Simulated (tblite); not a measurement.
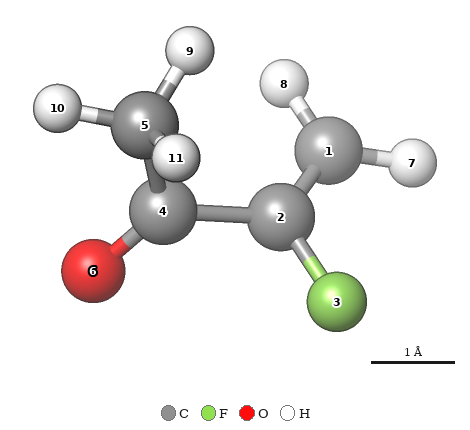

**Figure 1.** The starting structure (ball-and-stick view, seen at a tilt; atoms are numbered from 1 in the order of the input). Bond lengths as drawn: C–C 1.32 to 1.51 Å, C–F 1.35 Å, C–H 1.07 to 1.09 Å and C–O 1.20 Å.

## Saddle-point search of C$_{4}$H$_{5}$FO

- system: C$_{4}$H$_{5}$FO, SMILES C=C(F)C(C)=O
- method: GFN2-xTB saddle search (eigenvector following) and harmonic vibrations, gas phase (tblite 0.8.0)

**Output**
```
step      E/eV     max force
  0    -540.32649   0.0369
  1    -540.32904   0.1577
  2    -540.32765   0.0432
  3    -540.32911   0.0335
  4    -540.33027   0.0861
  5    -540.32970   0.0104
  6    -540.33052   0.0171
  7    -540.33111   0.0331
  8    -540.33154   0.0343
  9    -540.33178   0.0320
 10    -540.33185   0.0067
 11    -540.33186   0.0014
lowest wavenumbers (cm-1): -67.5 122.6 198.9 206.3 337.1 474.2
```

**Trajectory as extended XYZ (Å, eV, eV/Å), 12 frames, from step=0 to step=11**
```
11
Properties=species:S:1:pos:R:3:forces:R:3 step=0 energy=-540.32649
C     1.6689    0.5607    0.4812   -0.0100  -0.0130  -0.0110
C     0.9421   -0.3480   -0.1393    0.0000   0.0000  -0.0020
F     1.3706   -1.6256   -0.2342    0.0020  -0.0050  -0.0080
C    -0.3931   -0.1245   -0.8167    0.0040  -0.0070   0.0360
C    -1.5528   -0.0728    0.1380    0.0070   0.0030  -0.0060
O    -0.4904   -0.0278   -2.0093    0.0020   0.0140  -0.0220
H     2.6238    0.3125    0.9099    0.0010   0.0030   0.0050
H     1.3353    1.5787    0.5508   -0.0160  -0.0060   0.0040
H    -1.2940    0.4860    1.0333    0.0020   0.0120  -0.0050
H    -2.4248    0.3566   -0.3478   -0.0030  -0.0040  -0.0090
H    -1.7856   -1.0959    0.4342    0.0100   0.0030   0.0180
11
Properties=species:S:1:pos:R:3:forces:R:3 step=1 energy=-540.32904
C     1.6738    0.5457    0.4814   -0.0020  -0.0050  -0.0020
C     0.9367   -0.3521   -0.1420   -0.0030  -0.0010  -0.0120
F     1.3401   -1.6384   -0.2325   -0.0050   0.0110  -0.0020
C    -0.3934   -0.1006   -0.8202   -0.0110   0.0070  -0.0700
C    -1.5537   -0.0794    0.1342   -0.0620  -0.0390   0.0500
O    -0.4839    0.0493   -2.0090    0.0080  -0.0080   0.0980
H     2.6217    0.2867    0.9193   -0.0040  -0.0010   0.0000
H     1.3511    1.5677    0.5464    0.0000  -0.0040   0.0020
H    -1.3242    0.5541    0.9922   -0.0430  -0.0650  -0.0940
H    -2.4562    0.2654   -0.3715    0.1040  -0.0470   0.0680
H    -1.7119   -1.0985    0.5017    0.0180   0.1520  -0.0380
11
Properties=species:S:1:pos:R:3:forces:R:3 step=2 energy=-540.32765
C     1.6721    0.5561    0.4774   -0.0030  -0.0050  -0.0030
C     0.9400   -0.3512   -0.1383    0.0000  -0.0020  -0.0010
F     1.3540   -1.6342   -0.2227    0.0010   0.0000  -0.0050
C    -0.3923   -0.1141   -0.8166    0.0030  -0.0030   0.0150
C    -1.5532   -0.0783    0.1368    0.0190   0.0110  -0.0190
O    -0.4853    0.0118   -2.0068    0.0000   0.0080  -0.0120
H     2.6233    0.3063    0.9132    0.0010  -0.0010   0.0020
H     1.3428    1.5763    0.5372   -0.0050  -0.0040   0.0040
H    -1.3060    0.5014    1.0213    0.0100   0.0270   0.0200
H    -2.4336    0.3250   -0.3542   -0.0300   0.0050  -0.0230
H    -1.7617   -1.0993    0.4528    0.0040  -0.0370   0.0220
11
Properties=species:S:1:pos:R:3:forces:R:3 step=3 energy=-540.32911
C     1.6709    0.5492    0.4804   -0.0010  -0.0030   0.0010
C     0.9388   -0.3537   -0.1414   -0.0010   0.0030  -0.0020
F     1.3504   -1.6367   -0.2329    0.0010  -0.0040  -0.0050
C    -0.3925   -0.1086   -0.8186   -0.0010   0.0000   0.0020
C    -1.5524   -0.0775    0.1357   -0.0130  -0.0070   0.0150
O    -0.4847    0.0299   -2.0076    0.0000   0.0030  -0.0020
H     2.6214    0.2975    0.9165    0.0000  -0.0030   0.0010
H     1.3411    1.5689    0.5452   -0.0020   0.0010   0.0040
H    -1.3141    0.5328    1.0042   -0.0110  -0.0060  -0.0250
H    -2.4440    0.2941   -0.3638    0.0170  -0.0160   0.0110
H    -1.7349   -1.0958    0.4822    0.0100   0.0320   0.0000
11
Properties=species:S:1:pos:R:3:forces:R:3 step=4 energy=-540.33027
C     1.6761    0.5427    0.4809   -0.0010  -0.0040  -0.0010
C     0.9356   -0.3520   -0.1427    0.0020  -0.0020  -0.0030
F     1.3319   -1.6407   -0.2312   -0.0040   0.0110  -0.0010
C    -0.3936   -0.0948   -0.8204   -0.0080   0.0040  -0.0320
C    -1.5544   -0.0824    0.1334   -0.0350  -0.0160   0.0260
O    -0.4826    0.0679   -2.0070    0.0020  -0.0020   0.0460
H     2.6220    0.2799    0.9208   -0.0040  -0.0010  -0.0010
H     1.3575    1.5662    0.5446    0.0020  -0.0060   0.0010
H    -1.3355    0.5669    0.9805   -0.0250  -0.0380  -0.0540
H    -2.4608    0.2420   -0.3753    0.0610  -0.0280   0.0390
H    -1.6963   -1.0956    0.5164    0.0110   0.0830  -0.0200
11
Properties=species:S:1:pos:R:3:forces:R:3 step=5 energy=-540.32970
C     1.6739    0.5471    0.4795    0.0000  -0.0010   0.0010
C     0.9374   -0.3528   -0.1413   -0.0010  -0.0010  -0.0020
F     1.3409   -1.6389   -0.2288    0.0000   0.0000  -0.0030
C    -0.3928   -0.1023   -0.8189    0.0000   0.0010  -0.0030
C    -1.5535   -0.0807    0.1348    0.0020   0.0020  -0.0030
O    -0.4834    0.0481   -2.0065    0.0000   0.0030   0.0030
H     2.6220    0.2906    0.9181    0.0000  -0.0030   0.0010
H     1.3498    1.5688    0.5418    0.0000  -0.0010   0.0030
H    -1.3242    0.5432    0.9951   -0.0010   0.0090  -0.0010
H    -2.4498    0.2728   -0.3675   -0.0060  -0.0060  -0.0040
H    -1.7203   -1.0960    0.4938    0.0060  -0.0030   0.0080
11
Properties=species:S:1:pos:R:3:forces:R:3 step=6 energy=-540.33052
C     1.6748    0.5425    0.4818    0.0000  -0.0020   0.0000
C     0.9362   -0.3526   -0.1435    0.0000   0.0000  -0.0010
F     1.3360   -1.6396   -0.2356   -0.0010   0.0010  -0.0020
C    -0.3935   -0.0969   -0.8203   -0.0010   0.0010  -0.0020
C    -1.5538   -0.0813    0.1338   -0.0060  -0.0030   0.0070
O    -0.4835    0.0624   -2.0068    0.0000   0.0020   0.0030
H     2.6216    0.2811    0.9202   -0.0010  -0.0020   0.0000
H     1.3538    1.5649    0.5482    0.0010  -0.0010   0.0020
H    -1.3350    0.5665    0.9800   -0.0060  -0.0030  -0.0130
H    -2.4578    0.2449   -0.3742    0.0090  -0.0100   0.0060
H    -1.6989   -1.0918    0.5164    0.0060   0.0160   0.0010
11
Properties=species:S:1:pos:R:3:forces:R:3 step=7 energy=-540.33111
C     1.6750    0.5377    0.4847   -0.0010  -0.0020   0.0000
C     0.9352   -0.3524   -0.1461    0.0010   0.0010   0.0000
F     1.3330   -1.6398   -0.2447   -0.0010   0.0010  -0.0010
C    -0.3941   -0.0924   -0.8219   -0.0010   0.0010  -0.0020
C    -1.5537   -0.0813    0.1330   -0.0130  -0.0050   0.0150
O    -0.4842    0.0738   -2.0074    0.0000   0.0020   0.0030
H     2.6209    0.2718    0.9225   -0.0010  -0.0010   0.0000
H     1.3561    1.5604    0.5568    0.0010  -0.0020   0.0010
H    -1.3453    0.5899    0.9642   -0.0100  -0.0140  -0.0240
H    -2.4646    0.2180   -0.3801    0.0200  -0.0120   0.0140
H    -1.6783   -1.0857    0.5393    0.0050   0.0320  -0.0070
11
Properties=species:S:1:pos:R:3:forces:R:3 step=8 energy=-540.33154
C     1.6753    0.5329    0.4876   -0.0010  -0.0020  -0.0010
C     0.9344   -0.3523   -0.1488    0.0020   0.0010   0.0000
F     1.3299   -1.6398   -0.2538   -0.0010   0.0020  -0.0010
C    -0.3947   -0.0879   -0.8234   -0.0010   0.0000  -0.0020
C    -1.5537   -0.0815    0.1323   -0.0130  -0.0050   0.0160
O    -0.4849    0.0855   -2.0079    0.0000   0.0010   0.0040
H     2.6203    0.2625    0.9246   -0.0010  -0.0010   0.0000
H     1.3586    1.5559    0.5652    0.0000  -0.0020   0.0010
H    -1.3566    0.6126    0.9476   -0.0100  -0.0180  -0.0240
H    -2.4706    0.1904   -0.3853    0.0220  -0.0100   0.0150
H    -1.6580   -1.0783    0.5620    0.0030   0.0330  -0.0090
11
Properties=species:S:1:pos:R:3:forces:R:3 step=9 energy=-540.33178
C     1.6757    0.5281    0.4904   -0.0010  -0.0010  -0.0010
C     0.9336   -0.3521   -0.1515    0.0020   0.0010   0.0000
F     1.3270   -1.6399   -0.2630    0.0000   0.0020   0.0000
C    -0.3953   -0.0835   -0.8248   -0.0010   0.0000  -0.0020
C    -1.5537   -0.0818    0.1317   -0.0130  -0.0040   0.0160
O    -0.4856    0.0972   -2.0081    0.0000   0.0000   0.0040
H     2.6198    0.2531    0.9266   -0.0010   0.0000   0.0000
H     1.3611    1.5512    0.5737    0.0000  -0.0020   0.0000
H    -1.3688    0.6348    0.9304   -0.0090  -0.0190  -0.0220
H    -2.4759    0.1626   -0.3900    0.0210  -0.0070   0.0150
H    -1.6380   -1.0699    0.5846    0.0010   0.0300  -0.0110
11
Properties=species:S:1:pos:R:3:forces:R:3 step=10 energy=-540.33185
C     1.6759    0.5265    0.4912    0.0000   0.0000   0.0000
C     0.9335   -0.3521   -0.1523    0.0000   0.0000   0.0000
F     1.3262   -1.6398   -0.2660    0.0000   0.0000   0.0000
C    -0.3955   -0.0821   -0.8251    0.0000   0.0000  -0.0010
C    -1.5537   -0.0819    0.1315   -0.0030   0.0000   0.0030
O    -0.4859    0.1011   -2.0080    0.0000   0.0000   0.0010
H     2.6197    0.2501    0.9271    0.0000   0.0000   0.0000
H     1.3620    1.5497    0.5764    0.0000   0.0000   0.0000
H    -1.3735    0.6414    0.9245   -0.0020  -0.0040  -0.0050
H    -2.4770    0.1534   -0.3911    0.0040  -0.0010   0.0030
H    -1.6319   -1.0663    0.5917    0.0010   0.0060  -0.0020
11
Properties=species:S:1:pos:R:3:forces:R:3 step=11 energy=-540.33186
C     1.6761    0.5251    0.4921    0.0000   0.0000   0.0000
C     0.9333   -0.3521   -0.1531    0.0000   0.0000   0.0000
F     1.3256   -1.6398   -0.2689    0.0000   0.0000   0.0000
C    -0.3956   -0.0809   -0.8254    0.0000   0.0000   0.0000
C    -1.5537   -0.0819    0.1314    0.0000   0.0000   0.0010
O    -0.4860    0.1044   -2.0079    0.0000   0.0000   0.0000
H     2.6198    0.2475    0.9275    0.0000   0.0000   0.0000
H     1.3626    1.5482    0.5791    0.0000   0.0000   0.0000
H    -1.3775    0.6477    0.9191    0.0000  -0.0010  -0.0010
H    -2.4783    0.1452   -0.3923    0.0010   0.0000   0.0010
H    -1.6263   -1.0633    0.5984    0.0000   0.0010   0.0000
```

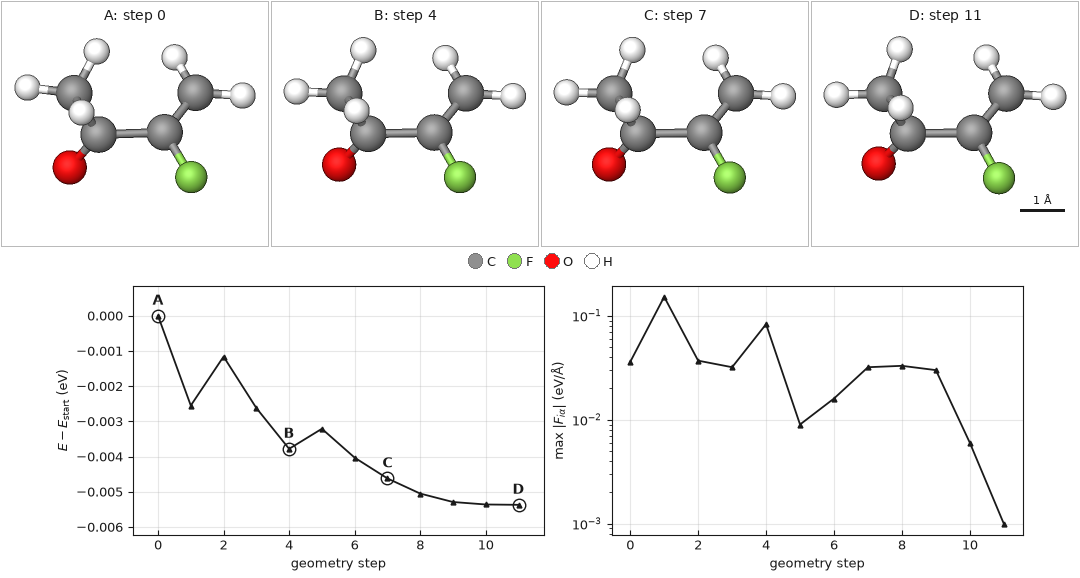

**Figure 2.** Frames of the saddle-point search (ball-and-stick view, seen at a tilt) above the curves, on which the letters mark them (steps are counted from 0).

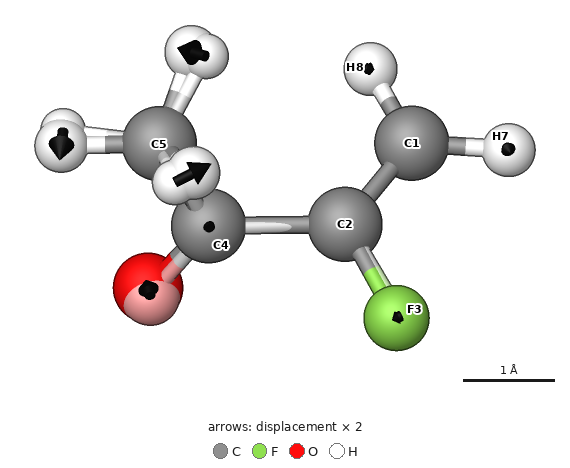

**Figure 3.** Start (faint) and end (solid) with the displacements as black arrows, magnified 2 times (ball-and-stick view, seen at a tilt). The two geometries are laid on each other by the best rigid fit. The energy falls by 0.005 eV in 11 geometry steps. The largest force component goes from 0.036 to 0.001 eV/Å. H11 moves most after the best rigid fit: 0.23 Å. By element the largest moves are H 0.23 Å, O 0.13 Å, F 0.06 Å, C 0.04 Å. (Atoms are counted from 1 in the order of the input.)

This output came from the following input.

**Input**
```
{"job": {"xc": "GFN2-xTB", "basis": "xTB", "kind": "saddle"}, "charge": 0, "multiplicity": 1}
C      1.668916     0.560683     0.481180
C      0.942075    -0.348007    -0.139293
F      1.370581    -1.625569    -0.234242
C     -0.393078    -0.124484    -0.816734
C     -1.552755    -0.072753     0.138011
O     -0.490418    -0.027771    -2.009257
H      2.623781     0.312495     0.909891
H      1.335282     1.578721     0.550767
H     -1.293982     0.486026     1.033314
H     -2.424776     0.356577    -0.347843
H     -1.785626    -1.095918     0.434207
```

The first line tells a small driver script what to run in tblite; the rest is the geometry in Å.

Launched with:
```bash
OMP_NUM_THREADS=1 python <driver script> task.json out
```

**Key numbers**

- outcome: converged
- total energy: −540.3319 eV
- point group: C1
- hardware: 1 CPU thread, shared host
- wall time: 1.5 s
- peak memory: 0.19 GiB

Hardware: one thread of Arm Neoverse V1. The machine was shared with other jobs.
